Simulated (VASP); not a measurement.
# A VASP study of BaSn5 (r2SCAN): structure first, properties next, part 3 of 5

How well does r2SCAN reproduce what experiment finds for BaSn5? The cell is relaxed first, and properties follow on it. The start is a computed cell from the Materials Project.

VASP 6.6.1, plane waves and PAW; the level of theory is named at each step.

So far. Step 3 (Density, ELF and potential (r2SCAN)): In this run the pressure is -0.02 GPa, small enough to go on. Step 4 (Bands along the symmetry lines (r2SCAN)): There is no gap at this level. The relaxed cell has a = 5.427, c = 7.204 Å (conventional setting).

## Step 5: Density of states (r2SCAN)

Level of this step: r2SCAN; plane waves and PAW (Ba_sv, Sn_d) (VASP).

Here the states are counted by energy and projected on the atoms. The mesh is finer than in the run before.

INCAR reads:

```
SYSTEM = BaSn5
PREC = Accurate
ENCUT = 400
EDIFF = 1E-06
NELM = 100
ISMEAR = -5
SIGMA = 0.2
LREAL = .FALSE.
ALGO = Normal
METAGGA = R2SCAN
LASPH = .TRUE.
NBANDS = 59
LORBIT = 11
LWAVE = .FALSE.
LCHARG = .FALSE.
KPAR = 4
NEDOS = 2001
```

POSCAR reads:

```
BaSn5
1.0
    5.4266290551      0.0000000000      0.0000000000
   -2.7133145276      4.6995986187      0.0000000000
    0.0000000000      0.0000000000      7.2043089875
Ba Sn
1 5
Direct
    0.0000000000      0.0000000000      0.5000000000
    0.6666666700      0.3333333300      0.7974050852
    0.0000000000      0.0000000000      0.0000000000
    0.6666666700      0.3333333300      0.2025949148
    0.3333333300      0.6666666700      0.2025949148
    0.3333333300      0.6666666700      0.7974050852
```

KPOINTS reads:

```
Automatic mesh
0
Gamma
9 9 6
0 0 0
```

The projector-augmented-wave data sets are Ba_sv and Sn_d (PBE family, release 64).

Run with:

```console
$ mpirun -np 4 vasp_std
```

What it wrote:

```text
[... set-up lines as in an earlier step ...]
 entering main loop
       N       E                     dE             d eps       ncg     rms          rms(c)
DAV:   1     0.716893832299E+03    0.71689E+03   -0.32401E+04  6080   0.172E+03
DAV:   2    -0.219348038928E+02   -0.73883E+03   -0.70188E+03  5672   0.512E+02
DAV:   3    -0.156078511031E+03   -0.13414E+03   -0.13078E+03  6658   0.185E+02
DAV:   4    -0.164393287297E+03   -0.83148E+01   -0.82248E+01  7506   0.495E+01
DAV:   5    -0.164753032365E+03   -0.35975E+00   -0.36014E+00  8333   0.908E+00    0.690E+00
DAV:   6    -0.151723276129E+03    0.13030E+02   -0.37070E+00  7299   0.163E+01    0.355E+00
DAV:   7    -0.151751536247E+03   -0.28260E-01   -0.20699E-01  6950   0.231E+00    0.162E+00
DAV:   8    -0.151761180703E+03   -0.96445E-02   -0.33637E-02  7358   0.995E-01    0.190E-01
DAV:   9    -0.151761988020E+03   -0.80732E-03   -0.58774E-03  7153   0.642E-01    0.120E-01
DAV:  10    -0.151762218638E+03   -0.23062E-03   -0.84179E-04  7036   0.327E-01    0.484E-02
DAV:  11    -0.151762277995E+03   -0.59357E-04   -0.19275E-04  6288   0.982E-02    0.190E-02
DAV:  12    -0.151762270241E+03    0.77538E-05   -0.27219E-05  8180   0.342E-02    0.897E-03
DAV:  13    -0.151762269270E+03    0.97138E-06   -0.77445E-06  7210   0.205E-02
   1 F= -.15176227E+03 E0= -.15176227E+03  d E =0.000000E+00
 -----------------------------------------------------------------------------
|                                                                             |
|           W    W    AA    RRRRR   N    N  II  N    N   GGGG   !!!           |
|           W    W   A  A   R    R  NN   N  II  NN   N  G    G  !!!           |
|           W    W  A    A  R    R  N N  N  II  N N  N  G       !!!           |
|           W WW W  AAAAAA  RRRRR   N  N N  II  N  N N  G  GGG   !            |
|           WW  WW  A    A  R   R   N   NN  II  N   NN  G    G                |
|           W    W  A    A  R    R  N    N  II  N    N   GGGG   !!!           |
|                                                                             |
|     Tetrahedron method does not include variations of the Fermi             |
|     occupations, so forces and stress will be inaccurate. We suggest        |
|     using a different smearing scheme ISMEAR = 1 or 2 for metals in         |
|     relaxations.                                                            |
|                                                                             |
 -----------------------------------------------------------------------------
```

The job ended after 1.9 min (4 MPI ranks of Intel Xeon 6975P-C (Granite Rapids), shared host; peak memory 1.7 GiB; 6.9 min of CPU time).

From OUTCAR (step 5):

```text
   k-points           NKPTS =     48   k-points in BZ     NKDIM =     48   number of bands    NBANDS=     59

   NELECT =      80.0000    total number of electrons

 E-fermi :   6.5638

 k-point     1 :       0.0000    0.0000    0.0000
  band No.  band energies     occupation
    ...
     38       4.6617      2.00000
     39       4.6618      2.00000
     40       5.6694      2.00000
     41       5.6695      2.00000
     42       6.5688      1.99814
     43       7.0703      0.00000
     44       7.1585      0.00000
     45       7.1586      0.00000
     46       9.0048      0.00000
     47       9.0048      0.00000
    ...

  Total       -0.6003059     -0.6003059      1.0036606      0.0000000     -0.0000000     -0.0000000
  in kB       -5.2347980     -5.2347980      8.7521395      0.0000000     -0.0000000     -0.0000000
  external PRESSURE =      -0.5724855 kB  Pullay stress =       0.0000000 kB

 POSITION                                       TOTAL-FORCE (eV/Angst)
 -----------------------------------------------------------------------------------
      0.00000      0.00000      3.60215         0.000000      0.000000      0.000000
      2.71331      1.56653      5.74475        -0.000000      0.000000     -0.122253
      0.00000      0.00000      0.00000        -0.000000      0.000000      0.000000
      2.71331      1.56653      1.45956        -0.000000     -0.000000      0.122253
     -0.00000      3.13307      1.45956        -0.000000      0.000000      0.122253
     -0.00000      3.13307      5.74475         0.000000      0.000000     -0.122253
 -----------------------------------------------------------------------------------
    total drift:                                0.000000      0.000000      0.000000

  FREE ENERGIE OF THE ION-ELECTRON SYSTEM (eV)
  ---------------------------------------------------
  free  energy   TOTEN  =      -151.7622692696 eV

  energy  without entropy=     -151.7622692696  energy(sigma->0) =     -151.76226927

[... 6 parts as in an earlier step ...]

[... 10 further parts left out ...]
```

On this mesh force components of up to 0.12 eV/Å appear, so the relaxed positions are not converged with the sampling. With tetrahedra the forces and stress of a metal are not exact derivatives of the energy.

Numbers from this step:

```yaml
scf_cycles: 13
irreducible_k_points: 48
free_energy_toten: -151.7623 eV
fermi_energy: 6.564 eV
pressure: -0.05725 GPa
dos_at_the_fermi_level: 2.314 states/eV/cell
```

The density of states has structure finer than the step of the table below, so its rows give means over 1 eV, whole bins alone (the curve runs from -12.0 to 3.67 eV). Peaks (eV: height): total -1.8: 6.05, 2.0: 4.83, 2.6: 6.20, 3.4: 5.86; Sn p -2.8: 1.81, -1.8: 2.39, -0.8: 1.76, 2.6: 1.47; Sn s -9.7: 0.858, -8.1: 1.39, -7.5: 2.19, -6.4: 1.71; Ba d 2.8: 1.12, 3.2: 1.24; Sn d -1.8: 0.132, -0.8: 0.126, 2.0: 0.219, 3.4: 0.322.

States under -12.0 eV and over 3.7 eV are left out. Density of states against energy, zero at the Fermi level; means over each step; values in states/eV/cell:

```tsv
energy (eV)	total	Sn p	Sn s	Ba d	Sn d	Ba s
-11	0.546	0.0158	0.282	2.2e-4	3.8e-4	9.4e-4
-10	1.20	0.0644	0.611	0.00131	0.00323	9.7e-4
-9	0.907	0.0666	0.455	0.00144	0.00545	0.00117
-8	2.04	0.124	1.06	0.00443	0.0190	0.00389
-7	2.28	0.137	1.25	0.00964	0.0289	0.00106
-6	2.17	0.141	1.24	0.0115	0.0230	0.00135
-5	0.542	0.0540	0.292	0.00404	0.00404	1.8e-4
-4	1.52	0.523	0.207	0.0121	0.0138	0.00607
-3	2.83	1.09	0.164	0.0300	0.0387	0.0134
-2	3.69	1.46	0.160	0.0989	0.0720	0.00551
-1	2.95	1.13	0.201	0.0956	0.0778	0.00471
0	2.44	0.911	0.197	0.0829	0.0785	0.00586
1	2.95	0.997	0.219	0.152	0.127	0.0171
2	4.04	1.16	0.279	0.422	0.183	0.0250
3	5.33	1.23	0.200	1.09	0.256	0.0242
```

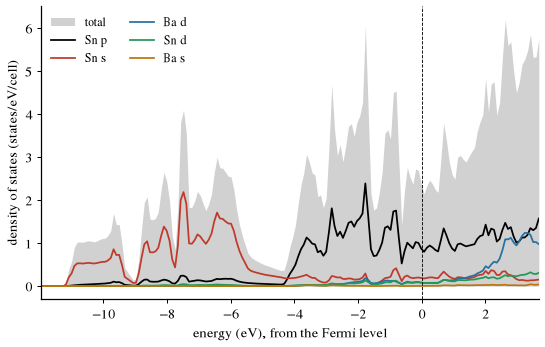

Density of states against energy.

Force by atom:

```tsv
atom	x (eV/Å)	y (eV/Å)	z (eV/Å)	size
Ba1	0.000	0.000	0.000	0.000
Sn2	0.000	0.000	-0.122	0.122
Sn3	0.000	0.000	0.000	0.000
Sn4	0.000	0.000	0.122	0.122
Sn5	0.000	0.000	0.122	0.122
Sn6	0.000	0.000	-0.122	0.122
```

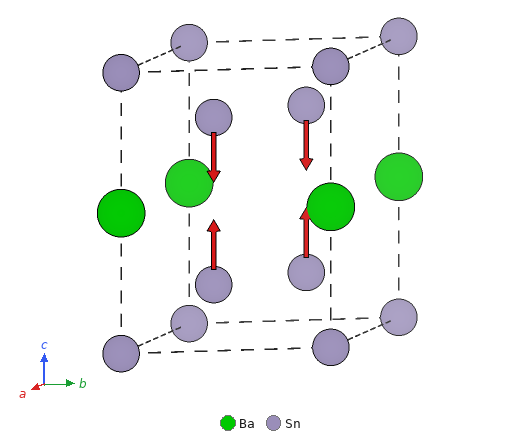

Force as arrows, the longest 0.122 eV/Å. Some periodic images of atoms are drawn too.

The finer mesh and the other smearing move the Fermi level by +0.09 eV from the 6×6×4 run, one measure of the sampling error in the zero of the bands above. Of the states within 0.3 eV of the Fermi level, the largest shares in the PAW spheres are Sn p 38 % and Sn s 8 %. The rest lies in smaller channels or between the spheres.

(Part 3 of 5 ends here.)

[Lines on the potential files, build, host, timing and source positions are cut from VASP's logs without a mark.]

[Logs are printed without paths, hosts, clocks, repeated set-up lines and the standing remarks that a program may print on its own settings, such as how far it seeks lower states.]

[Hosts, paths, dates, database ids (printed as entryN), source tags and the programs' standing remarks are cut or masked in the printed files.]

[A measured line is paired with the nearest computed mode of its activity, which favours agreement.]

[In band tables of VASP the shares of atoms and orbitals are scaled to a sum of 1 inside the atoms' spheres.]
